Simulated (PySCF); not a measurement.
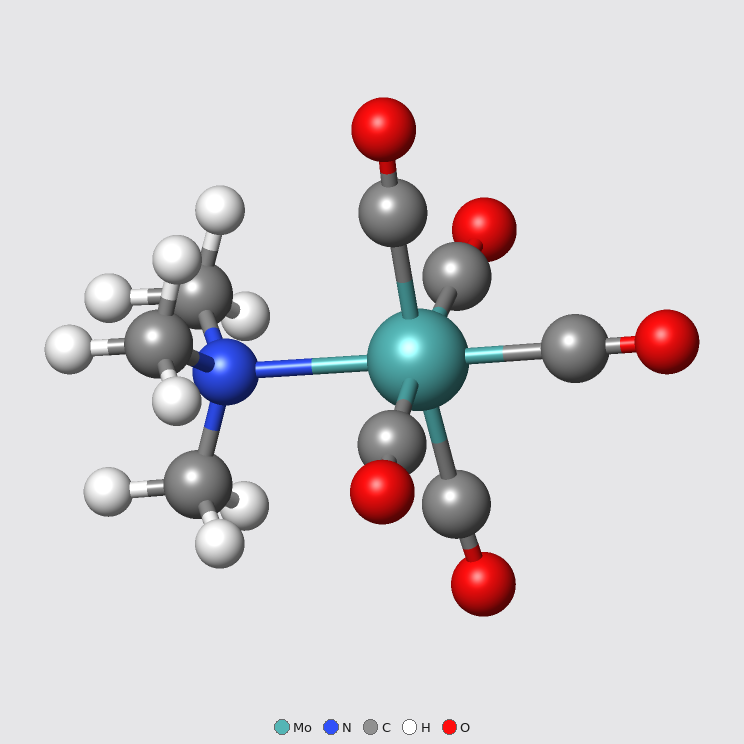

Source: calculation with PySCF.

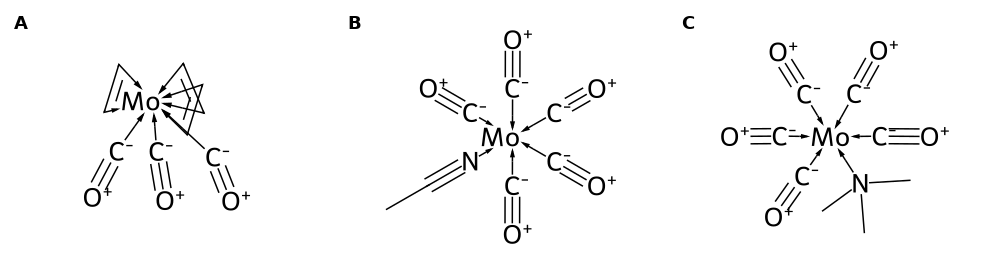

Which structural formula matches the 3D model?

Answer. C, `C[N](C)(C)->[Mo](<-[C-]#[O+])(<-[C-]#[O+])(<-[C-]#[O+])(<-[C-]#[O+])<-[C-]#[O+]`.

Cost: 3 timed runs behind this (inputs of 17 to 25 atoms) took 2.8 to 18 min of wall time each, on 2 threads of AMD EPYC 7R43 or AMD EPYC 9R45. The hosts were shared with other jobs.
